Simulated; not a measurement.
This input was run:

```
crystal:
  lattice:
    - [4.6888768, 0.0, 0.0]
    - [0.0, 4.6888768, 0.0]
    - [0.0, 0.0, 8.2342487]
  atoms:
    - { symbol: Cr, position: [0.0, 0.0, 0.0] }
    - { symbol: Ge, position: [0.0, 0.0, 0.66474] }
    - { symbol: Ge, position: [0.0, 0.5, 0.159232] }
    - { symbol: Ge, position: [0.5, 0.0, 0.159232] }
    - { symbol: Ge, position: [0.5, 0.5, 0.662626] }
    - { symbol: Ge, position: [0.0, 0.0, 0.33526] }
    - { symbol: Ge, position: [0.0, 0.5, 0.840768] }
    - { symbol: Ge, position: [0.5, 0.0, 0.840768] }
    - { symbol: Ge, position: [0.5, 0.5, 0.337374] }
    - { symbol: Mo, position: [0.0, 0.5, 0.5] }
    - { symbol: Mo, position: [0.5, 0.0, 0.5] }
    - { symbol: Mo, position: [0.5, 0.5, 0.0] }
basis:
  ecutwfc: 420
kpoints:
  mp_grid: { grid: [8, 8, 6] }
  band_path:
    path:
      - [[0.0, 0.0, 0.0], [0.0, 0.5, 0.0], [0.5, 0.5, 0.0], [0.0, 0.0, 0.0], [0.0, 0.0, 0.5], [0.0, 0.5, 0.5], [0.5, 0.5, 0.5], [0.0, 0.0, 0.5]]
      - [[0.0, 0.5, 0.0], [0.0, 0.5, 0.5]]
      - [[0.5, 0.5, 0.0], [0.5, 0.5, 0.5]]
    npoints: 10
hamiltonian:
  xc: pbe
scf:
  occupations: { method: gaussian, width: 0.1 }
  n_extra_bands: 30
output:
  forces: true
  stress: true
  eigenvalues: true
  populations: true
  dos: { projected: true, de: 0.02, nscf_kmesh: { grid: [10, 10, 8] } }
  bader: false
  write_density: true
  write_potential: true
  elf: true
  volumetric_format: npy
```

Command:
```bash
dft run input.yaml --threads 4 --pin off --max-ram 8192MiB --backend cpu --events-out ev --progress --plain --runs-dir out
```

What does the calculation give for the electronic structure? The path is Γ–X–M–Γ–Z–R–A–Z|X–R|M–A.

A metal: 3 bands cross the Fermi level along this path. The last band that the electron count would fill rises to 0.48 eV above the Fermi level between Γ and Z, leaving holes there, and the next band dips to 0.14 eV below it between Γ and X, holding electrons: an overlap of 0.62 eV. At R the nearest levels lie 1.23 eV below and 0.88 eV above the Fermi level. The density of states at the Fermi level isn't well fixed here: it changes fast, and within 0.3 eV it runs from 2 to 5.2 per eV and cell.

The run has no spin polarisation, so a magnetic state may lie lower. The structure is an invented one, so it need not be a known or stable phase.

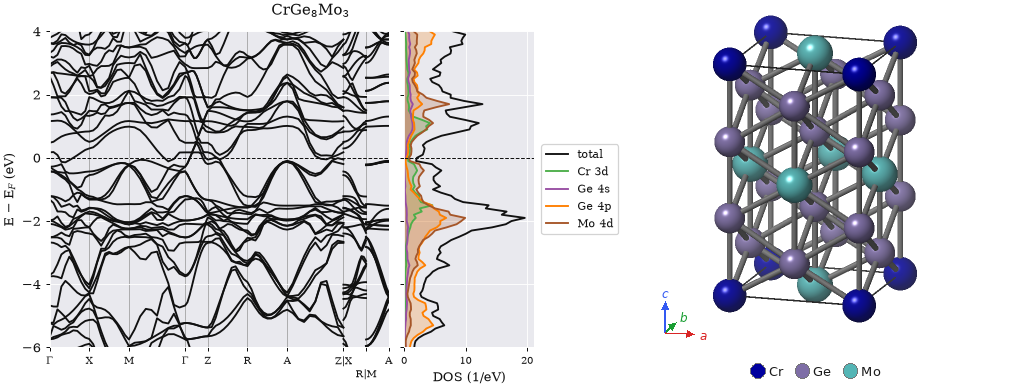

Band structure and density of states, beside the structure. Energies are counted from the Fermi level. The partial curves are projected on Löwdin-orthogonalised atomic shells.

The PBE single point behind this (12 atoms in its input) took 85 s of wall time on 4 threads of Arm Neoverse V2, with a peak memory of 1.8 GiB. The host was shared, so the time is rough. The program was a development build.
